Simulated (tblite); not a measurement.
## C₃H₈F₂OSi₃: geometry relaxation (part 2 of 3)

C₃H₈F₂OSi₃, SMILES O=CC(F)(F)[Si@@H]1C[SiH2][SiH2]1; GFN2-xTB geometry optimisation, gas phase (tblite 0.8.0). It belongs to a series of runs on one base structure; here: H on C replaced by CHO.

Geometry of the input (Å):
```
O  -3.5285  0.0914  -1.1847
C  -2.9191  0.3300  -0.1485
C  -1.7378  -0.5463  0.1881
F  -1.9830  -1.1694  1.4000
F  -1.5892  -1.5143  -0.7715
Si -0.1644  0.3698  0.3663
C  1.1297  0.1240  -0.9617
Si 2.3852  0.5997  0.3792
Si 1.2580  -0.7616  1.7173
H  -3.2352  1.1481  0.5163
H  -0.2668  1.7894  0.7236
H  1.2168  -0.9476  -1.1906
H  1.0912  0.8363  -1.7922
H  3.7563  0.2061  0.0859
H  2.1821  2.0079  0.7915
H  1.2545  -2.1694  1.3953
H  1.1433  -0.3819  3.1253
```

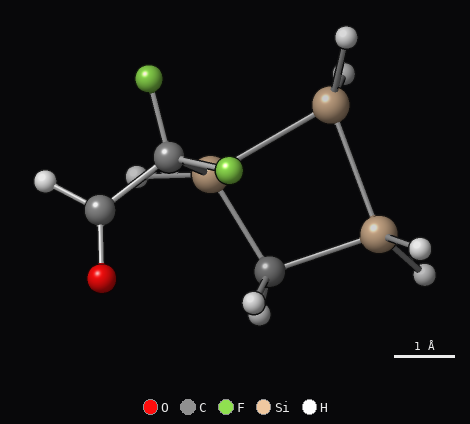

The geometry at step 84 of the log (ball-and-stick view, seen at a tilt).

Trajectory as extended XYZ, continued:
```
17
Properties=species:S:1:pos:R:3:forces:R:3 step=48 energy=-792.77575
O    -2.8419    0.6875   -1.5030   -0.0940  -0.0390   0.0520
C    -2.9045    0.1676   -0.4204    0.0550  -0.0760  -0.0290
C    -1.8631   -0.7247    0.1441   -0.0080  -0.0430   0.0860
F    -2.3131   -1.3355    1.2900   -0.0430  -0.0500  -0.0700
F    -1.4654   -1.7373   -0.6783   -0.0200   0.0790   0.0220
Si   -0.2993    0.3706    0.6206   -0.0500   0.1700  -0.1150
C     0.9956    0.5109   -0.7945   -0.2210  -0.0400  -0.0260
Si    2.6407    0.2821    0.2046   -0.0030   0.1280  -0.0360
Si    1.3366   -0.5870    1.9679    0.0750  -0.0350   0.1390
H    -3.7004    0.4011    0.3212    0.1250   0.0180  -0.1200
H    -0.9558    1.6474    0.9520    0.0480  -0.0060   0.0000
H     0.8663   -0.2919   -1.5244    0.0090   0.0350   0.0570
H     0.9140    1.4343   -1.3674    0.1050  -0.0500   0.0630
H     3.7004   -0.4413   -0.5098   -0.0900  -0.0120  -0.0020
H     3.1633    1.6392    0.4377    0.0390  -0.0770   0.0460
H     1.3173   -2.0383    2.1952    0.0040   0.0590   0.0010
H     1.4022    0.0271    3.3042    0.0700  -0.0610  -0.0690
17
Properties=species:S:1:pos:R:3:forces:R:3 step=54 energy=-792.80670
O    -2.7429    0.6763   -1.5474    0.0000  -0.0870   0.0950
C    -2.8546    0.1264   -0.4816   -0.1010   0.0760  -0.2140
C    -1.8258   -0.7313    0.1410    0.0240   0.0040  -0.0200
F    -2.3353   -1.4086    1.2149   -0.0140  -0.0380   0.0670
F    -1.3266   -1.6912   -0.6899    0.0560   0.0030   0.0080
Si   -0.3338    0.4274    0.7035    0.0840  -0.1230   0.1120
C     0.9152    0.5691   -0.7421    0.1260  -0.0170  -0.0060
Si    2.6024    0.2189    0.1455    0.0900  -0.0850   0.0380
Si    1.3627   -0.5572    1.9983   -0.1050   0.1020  -0.0970
H    -3.7210    0.3030    0.1859    0.0550   0.0350   0.0350
H    -1.0119    1.6651    1.1132   -0.0280   0.0100  -0.0710
H     0.7307   -0.1804   -1.5146   -0.0700   0.1160   0.0290
H     0.9110    1.5341   -1.2396   -0.0790   0.0110  -0.1000
H     3.5549   -0.6054   -0.6239   -0.1710   0.0730   0.0580
H     3.2689    1.5140    0.3463    0.0350  -0.0300   0.0280
H     1.3067   -1.9758    2.3440    0.0040  -0.0820  -0.0290
H     1.4921    0.1276    3.2860    0.0920   0.0340   0.0680
17
Properties=species:S:1:pos:R:3:forces:R:3 step=60 energy=-792.83164
O    -2.6698    0.6466   -1.5962   -0.0590  -0.0650   0.0370
C    -2.8291    0.0926   -0.5403    0.0530   0.0660   0.0250
C    -1.8040   -0.7390    0.1349    0.0060  -0.0250  -0.0200
F    -2.3523   -1.4692    1.1572    0.0490   0.0510  -0.0090
F    -1.2163   -1.6550   -0.6917   -0.0170  -0.0250   0.0510
Si   -0.3520    0.4446    0.7819    0.0030   0.0290  -0.0650
C     0.8795    0.6294   -0.6838    0.0200   0.0590   0.0070
Si    2.5784    0.1674    0.1284   -0.0600   0.0230  -0.0050
Si    1.3752   -0.5204    2.0361   -0.0070  -0.0480  -0.0060
H    -3.7269    0.2570    0.0932    0.1010  -0.0070  -0.0530
H    -1.0750    1.6636    1.1727   -0.0360  -0.0080  -0.0290
H     0.6275   -0.0620   -1.4881    0.0100   0.0210   0.0000
H     0.9010    1.6134   -1.1486   -0.0940   0.0000   0.0440
H     3.3670   -0.7256   -0.7260    0.0060  -0.0100   0.0370
H     3.3702    1.3969    0.2973    0.0120  -0.0650   0.0010
H     1.3056   -1.9334    2.4221   -0.0060   0.0120  -0.0200
H     1.6141    0.2051    3.2905    0.0180  -0.0100   0.0030
17
Properties=species:S:1:pos:R:3:forces:R:3 step=66 energy=-792.84356
O    -2.6397    0.6253   -1.6298    0.0370   0.0070  -0.0940
C    -2.7951    0.0791   -0.5715    0.0260  -0.1010   0.0490
C    -1.7785   -0.7460    0.1239    0.0110   0.0000   0.0160
F    -2.3470   -1.4733    1.1364    0.0200   0.0280   0.0340
F    -1.1616   -1.6651   -0.6754   -0.0090  -0.0090   0.0000
Si   -0.3669    0.4634    0.8080   -0.0070  -0.0140   0.0630
C     0.8561    0.6821   -0.6534   -0.0800   0.0200  -0.0480
Si    2.5512    0.1443    0.1116    0.0330  -0.0320  -0.0030
Si    1.3730   -0.5075    2.0509    0.0520   0.0140   0.0590
H    -3.6984    0.2334    0.0490    0.0040   0.0310   0.0450
H    -1.1407    1.6547    1.1810   -0.0300   0.0290   0.0070
H     0.5806    0.0187   -1.4734    0.0300   0.0280  -0.0380
H     0.8500    1.6808   -1.0832    0.0630   0.0260   0.0230
H     3.2740   -0.7888   -0.7618   -0.0400  -0.0100   0.0400
H     3.4489    1.2961    0.2691   -0.0160   0.0270  -0.0030
H     1.2989   -1.9131    2.4646   -0.0290   0.0180  -0.0280
H     1.6881    0.2278    3.2935   -0.0630  -0.0640  -0.1230
17
Properties=species:S:1:pos:R:3:forces:R:3 step=72 energy=-792.85594
O    -2.5706    0.5485   -1.6897   -0.0010  -0.0250   0.0010
C    -2.7414    0.0431   -0.6118    0.0480  -0.0290  -0.0220
C    -1.7332   -0.7526    0.1232    0.0180   0.0090   0.0430
F    -2.3083   -1.4860    1.1262   -0.0280  -0.0260   0.0220
F    -1.0676   -1.6560   -0.6561   -0.0100  -0.0040   0.0750
Si   -0.3836    0.4939    0.8701   -0.0700   0.0510  -0.0770
C     0.8108    0.7498   -0.6125    0.0640  -0.0320  -0.0320
Si    2.5044    0.1063    0.0781   -0.0020   0.0810   0.0410
Si    1.3837   -0.4976    2.0538   -0.0410  -0.0160  -0.0710
H    -3.6505    0.2253   -0.0071    0.0100   0.0190   0.0300
H    -1.2065    1.6632    1.2346    0.0280  -0.0750  -0.0120
H     0.5148    0.1369   -1.4657   -0.0450   0.1190   0.0100
H     0.8287    1.7731   -0.9782    0.0780   0.0140  -0.0140
H     3.1039   -0.9051   -0.7903    0.0370  -0.0230  -0.0460
H     3.4897    1.1885    0.2234   -0.0310  -0.0170  -0.0580
H     1.2676   -1.8866    2.4934   -0.0270  -0.0580   0.0270
H     1.7512    0.2672    3.2483   -0.0280   0.0110   0.0810
17
Properties=species:S:1:pos:R:3:forces:R:3 step=78 energy=-792.88921
O    -2.4938    0.3670   -1.7995    0.0210  -0.0840   0.0750
C    -2.6493   -0.0332   -0.6745    0.0030   0.1150   0.0820
C    -1.6592   -0.7669    0.1330   -0.0170  -0.0110   0.0740
F    -2.2509   -1.4839    1.1400   -0.0420   0.0110   0.0180
F    -0.9045   -1.6660   -0.5569    0.0500  -0.0840  -0.0410
Si   -0.4145    0.5633    0.9155    0.0880  -0.0400   0.0560
C     0.7788    0.8782   -0.5596   -0.0240   0.1200   0.0540
Si    2.4334    0.0490    0.0198   -0.0140  -0.0750  -0.0450
Si    1.3674   -0.5066    2.0384   -0.1620   0.0400   0.0740
H    -3.5208    0.2591   -0.0502    0.0010  -0.0480  -0.0930
H    -1.3424    1.6396    1.3016    0.0490   0.0130  -0.0230
H     0.3794    0.4117   -1.4552    0.0470  -0.0060  -0.1630
H     0.8949    1.9315   -0.8105    0.0330  -0.0190   0.0340
H     2.8873   -1.0438   -0.8450   -0.0200   0.0510  -0.0430
H     3.5257    1.0267    0.0814    0.0120   0.0210  -0.0240
H     1.1755   -1.8713    2.5382   -0.0010  -0.0050  -0.0460
H     1.7861    0.2577    3.2230   -0.0220   0.0000   0.0110
17
Properties=species:S:1:pos:R:3:forces:R:3 step=84 energy=-792.91077
O    -2.4357    0.2355   -1.8317    0.0700   0.0530  -0.0110
C    -2.5883   -0.0651   -0.6770   -0.0690  -0.1560   0.0170
C    -1.6209   -0.7862    0.1661    0.0010  -0.0280   0.0020
F    -2.2299   -1.4812    1.1779   -0.0070   0.0640   0.0210
F    -0.8482   -1.7025   -0.4885   -0.0180   0.0520   0.0210
Si   -0.4251    0.5966    0.9234    0.0590  -0.0480  -0.0190
C     0.7726    0.9579   -0.5355   -0.0050  -0.0250  -0.1590
Si    2.3853    0.0096   -0.0076    0.0170   0.0500   0.0170
Si    1.3202   -0.5027    2.0383    0.0430  -0.0530   0.0270
H    -3.4505    0.2898   -0.0766   -0.0020  -0.0210  -0.0250
H    -1.3887    1.6389    1.2952   -0.0030   0.0860   0.0150
H     0.3755    0.5837   -1.4815    0.0090   0.0400   0.0560
H     0.9525    2.0198   -0.7067   -0.0090  -0.0660   0.0880
H     2.7548   -1.1005   -0.8917   -0.0300   0.0820  -0.0220
H     3.5150    0.9541    0.0091   -0.0100  -0.0770  -0.0090
H     1.1201   -1.8803    2.5089   -0.0110   0.0700  -0.0280
H     1.7841    0.2445    3.2174   -0.0360  -0.0210   0.0080
17
Properties=species:S:1:pos:R:3:forces:R:3 step=90 energy=-792.92895
O    -2.3499    0.1607   -1.8544   -0.0300  -0.0030   0.0770
C    -2.5524   -0.1236   -0.7010    0.0360   0.0490  -0.0140
C    -1.6022   -0.8048    0.1892    0.0320   0.0540  -0.0080
F    -2.2259   -1.4718    1.2094    0.0360   0.0200  -0.0010
F    -0.7936   -1.7215   -0.4224   -0.0560   0.0310   0.0870
Si   -0.4315    0.6187    0.9340   -0.1030   0.0090  -0.0280
C     0.7605    1.0098   -0.5241    0.0170  -0.0170   0.0540
Si    2.3420   -0.0124   -0.0447    0.0230  -0.0120   0.0230
Si    1.3152   -0.4877    2.0404    0.0580   0.0560  -0.0240
H    -3.4300    0.2543   -0.1339    0.0180  -0.0850  -0.0930
H    -1.4056    1.6653    1.3062    0.0700  -0.0640  -0.0480
H     0.3579    0.7396   -1.5013    0.0050   0.0480   0.0890
H     0.9848    2.0747   -0.5725   -0.0080  -0.0230  -0.0460
H     2.6139   -1.1145   -0.9696   -0.0350   0.0090  -0.0050
H     3.5459    0.8328   -0.0561   -0.0240   0.0040   0.0020
H     1.0771   -1.8532    2.5097   -0.0050  -0.0400   0.0060
H     1.7869    0.2454    3.2307   -0.0330  -0.0370  -0.0720
17
Properties=species:S:1:pos:R:3:forces:R:3 step=96 energy=-792.93930
O    -2.2832    0.1210   -1.8688    0.0460  -0.0360   0.1040
C    -2.5163   -0.1581   -0.7188   -0.0560   0.0520  -0.1410
C    -1.5804   -0.8012    0.2116   -0.0260  -0.0070  -0.0250
F    -2.2118   -1.4546    1.2350   -0.0450   0.0380   0.0090
F    -0.7532   -1.7256   -0.3570    0.0310  -0.0280  -0.0040
Si   -0.4374    0.6295    0.9474    0.0540   0.0960   0.0600
C     0.7592    1.0500   -0.4929    0.0190   0.0610   0.0030
Si    2.3170   -0.0354   -0.0734   -0.0250   0.0510  -0.0210
Si    1.3191   -0.4823    2.0278   -0.0330  -0.0610  -0.0180
H    -3.4345    0.1917   -0.2068    0.0030  -0.0590   0.0360
H    -1.4058    1.6754    1.3118   -0.0240  -0.0140  -0.0180
H     0.3364    0.8577   -1.4772    0.0160  -0.0540  -0.0060
H     1.0076    2.1110   -0.4912    0.0300  -0.0140   0.0090
H     2.4869   -1.1331   -1.0268   -0.0030   0.0010   0.0170
H     3.5600    0.7527   -0.1046   -0.0460  -0.0100  -0.0090
H     1.0498   -1.8390    2.5098    0.0220  -0.0330  -0.0010
H     1.7796    0.2522    3.2138    0.0360   0.0160   0.0050
17
Properties=species:S:1:pos:R:3:forces:R:3 step=102 energy=-792.94643
O    -2.2259    0.0833   -1.8792    0.0170   0.0430  -0.1000
C    -2.4895   -0.1882   -0.7368    0.0100  -0.0400   0.0640
C    -1.5644   -0.7957    0.2268    0.0110   0.0010   0.0340
F    -2.2201   -1.4131    1.2594   -0.0030   0.0060  -0.0030
F    -0.7277   -1.7403   -0.2965    0.0090   0.0100   0.0220
Si   -0.4346    0.6565    0.9629    0.0070  -0.0270  -0.0070
C     0.7657    1.0982   -0.4696   -0.0070  -0.0500   0.0390
Si    2.2891   -0.0434   -0.0982   -0.0040  -0.0020   0.0170
Si    1.3154   -0.4970    2.0161   -0.0300  -0.0180   0.0110
H    -3.4305    0.1296   -0.2477   -0.0350   0.0060  -0.0210
H    -1.4341    1.6808    1.2945   -0.0340   0.0350   0.0200
H     0.3371    0.9399   -1.4558   -0.0150  -0.0020  -0.0460
H     1.0439    2.1488   -0.4296    0.0150   0.0420  -0.0200
H     2.3907   -1.1408   -1.0615    0.0090   0.0090   0.0150
H     3.5579    0.6981   -0.1446   -0.0180   0.0000  -0.0110
H     1.0344   -1.8511    2.5038    0.0240   0.0060  -0.0090
H     1.7855    0.2464    3.1955    0.0440  -0.0190  -0.0030
17
Properties=species:S:1:pos:R:3:forces:R:3 step=108 energy=-792.94983
O    -2.2008    0.1083   -1.8817    0.0140   0.0080  -0.0060
C    -2.4859   -0.1927   -0.7510    0.0050  -0.0230   0.0170
C    -1.5672   -0.7842    0.2315    0.0060   0.0050   0.0050
F    -2.2379   -1.4076    1.2509    0.0080   0.0140   0.0000
F    -0.7137   -1.7242   -0.2755   -0.0030   0.0020   0.0090
Si   -0.4388    0.6660    0.9765   -0.0020  -0.0020  -0.0060
C     0.7586    1.1001   -0.4622    0.0000   0.0060  -0.0310
Si    2.2801   -0.0472   -0.0934   -0.0210  -0.0110  -0.0130
Si    1.3134   -0.5013    2.0204   -0.0010   0.0270  -0.0110
H    -3.4561    0.0755   -0.2879   -0.0020   0.0210  -0.0240
H    -1.4344    1.6963    1.3148   -0.0060  -0.0110   0.0050
H     0.3264    0.9320   -1.4478   -0.0020   0.0010   0.0240
H     1.0401    2.1530   -0.4409   -0.0080  -0.0400   0.0100
H     2.3773   -1.1421   -1.0596    0.0020   0.0010   0.0070
H     3.5526    0.6843   -0.1529   -0.0030   0.0220  -0.0010
H     1.0567   -1.8545    2.5203   -0.0030  -0.0030  -0.0030
H     1.8225    0.2502    3.1781    0.0170  -0.0180   0.0170
17
Properties=species:S:1:pos:R:3:forces:R:3 step=114 energy=-792.95113
O    -2.1799    0.0811   -1.8931    0.0160  -0.0080   0.0210
C    -2.4721   -0.2040   -0.7595    0.0020   0.0180  -0.0170
C    -1.5584   -0.7788    0.2370   -0.0070   0.0010   0.0040
F    -2.2316   -1.3932    1.2593   -0.0150  -0.0040   0.0080
F    -0.6956   -1.7197   -0.2527   -0.0130  -0.0060   0.0010
Si   -0.4429    0.6789    0.9832    0.0020  -0.0040  -0.0020
C     0.7528    1.1080   -0.4571   -0.0040   0.0000   0.0060
Si    2.2638   -0.0552   -0.1018    0.0090   0.0070   0.0060
Si    1.3075   -0.4990    2.0192    0.0320   0.0080   0.0060
H    -3.4458    0.0754   -0.3093    0.0170  -0.0030  -0.0090
H    -1.4485    1.6990    1.3236    0.0030  -0.0070   0.0010
H     0.3156    0.9591   -1.4423   -0.0120   0.0020  -0.0040
H     1.0519    2.1541   -0.4190   -0.0110   0.0130  -0.0130
H     2.3477   -1.1498   -1.0676    0.0060  -0.0060  -0.0050
H     3.5363    0.6779   -0.1702   -0.0100   0.0000  -0.0030
H     1.0497   -1.8552    2.5114   -0.0140   0.0010  -0.0030
H     1.8424    0.2334    3.1784   -0.0010  -0.0100   0.0040
17
Properties=species:S:1:pos:R:3:forces:R:3 step=120 energy=-792.95262
O    -2.1379    0.0841   -1.8878    0.0100  -0.0030  -0.0140
C    -2.4581   -0.2056   -0.7631    0.0040  -0.0070  -0.0080
C    -1.5626   -0.7791    0.2507    0.0040  -0.0020  -0.0010
F    -2.2521   -1.3756    1.2723   -0.0140  -0.0010   0.0020
F    -0.7064   -1.7345   -0.2226    0.0000  -0.0050   0.0070
Si   -0.4403    0.6798    0.9846   -0.0010  -0.0010   0.0220
C     0.7451    1.1110   -0.4640    0.0100  -0.0050   0.0220
Si    2.2600   -0.0488   -0.1086   -0.0140  -0.0020  -0.0070
Si    1.3186   -0.4944    2.0169   -0.0160  -0.0140   0.0040
H    -3.4452    0.0638   -0.3392    0.0050   0.0140   0.0060
H    -1.4527    1.6932    1.3254    0.0090   0.0060   0.0040
H     0.3024    0.9655   -1.4475   -0.0040  -0.0240   0.0060
H     1.0435    2.1577   -0.4276   -0.0090   0.0070   0.0010
H     2.3473   -1.1540   -1.0627    0.0060   0.0100  -0.0090
H     3.5279    0.6890   -0.1752    0.0170   0.0090  -0.0160
H     1.0417   -1.8511    2.5000   -0.0030   0.0040  -0.0140
H     1.8619    0.2111    3.1880   -0.0050   0.0140  -0.0060
```

Timing: the GFN2-xTB geometry optimisation behind this (17 atoms in its input) took 2.9 s of wall time on one thread of Arm Neoverse N1, with a peak memory of 0.18 GiB. The host was shared with other jobs.
